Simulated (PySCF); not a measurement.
**CH₆BFSi: density, localisation and related maps**

```xyz
10

B     1.8041   -0.2950   -0.2715
Si    0.1417    0.6854    0.0043
C    -1.3763   -0.4412    0.2693
F    -0.2431    1.5659   -1.3171
H     2.3033   -0.8933    0.6004
H     2.3434   -0.3313   -1.3081
H     0.1064    1.7338    1.0343
H    -1.4994   -1.1392   -0.5552
H    -1.2824   -1.0241    1.1803
H    -2.2887    0.1436    0.3406
```

Geometry: GFN2-xTB.

The calculation used PySCF, PBE0/pcSseg-1, SCF density, gas phase, non-relativistic.

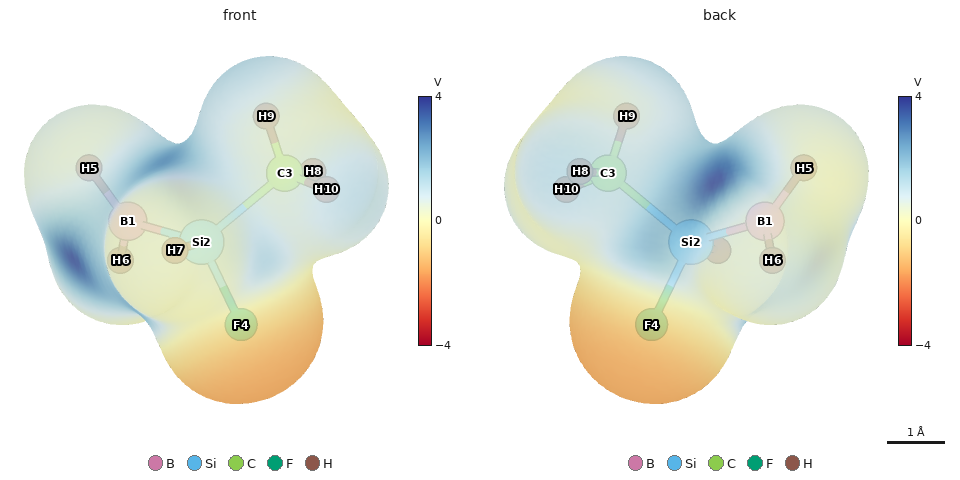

Figure 1. The electrostatic potential painted on the density surface at 0.004 e/bohr³, seen from the front and from behind; the colour scale runs from red (negative) to blue (positive).

Where is the surface potential most negative and most positive?

The most negative region (about −1.5 V) lies over F4, the most positive (about +3.5 V) over B1.

What dipole moment does the calculation give?

Its dipole moment is 2.05 D.

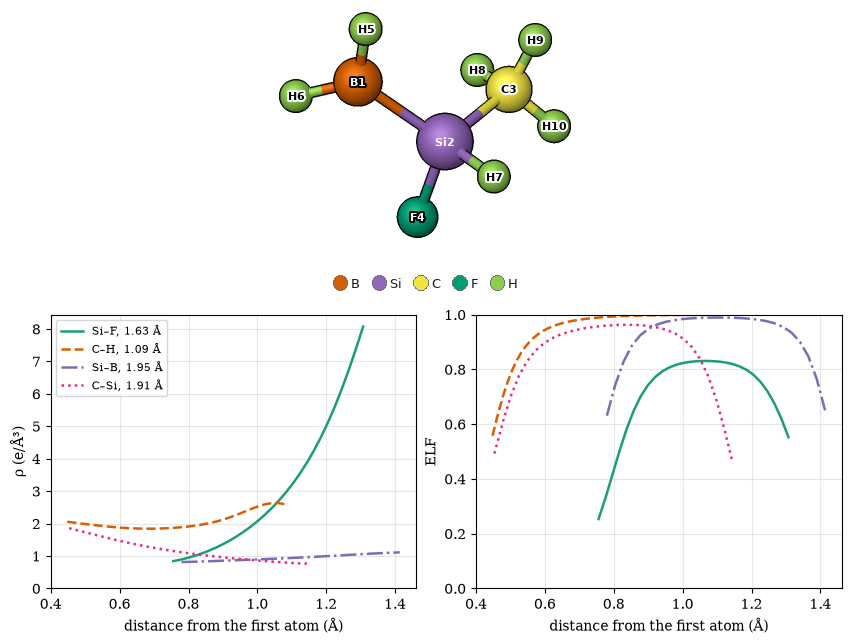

Figure 2. Total electron density and ELF along straight lines between neighbouring atoms. The curves leave out the atomic cores. The structure is drawn too.

What can be read from the curves?

Si–F (1.63 Å): the density is about 1 e/Å³ at the midpoint; the ELF peaks at about 0.85 in the valence shell of F, 0.6 Å from its nucleus, and is about 0.50 at the midpoint.
C–H (1.09 Å): ρ at the midpoint is about 1.9 e/Å³; the ELF climbs to about 1 towards the hydrogen, as it does in any bond to H (an ordinary covalent bond to hydrogen).
Si–B (1.95 Å): ρ at the midpoint is about 0.89 e/Å³; the ELF peaks at about 1 between the atoms; a shared electron pair.
C–Si (1.91 Å): the density is about 0.91 e/Å³ at the midpoint; the ELF peaks at about 0.95 between the atoms: a shared electron pair.

Cost: the PBE0/pcSseg-1 NMR shielding run behind this (10 atoms in its input) needed 10 s (wall time) on one thread of Arm Neoverse V1, with a peak memory of 0.47 GiB. The host was shared with other jobs, which can slow a run.
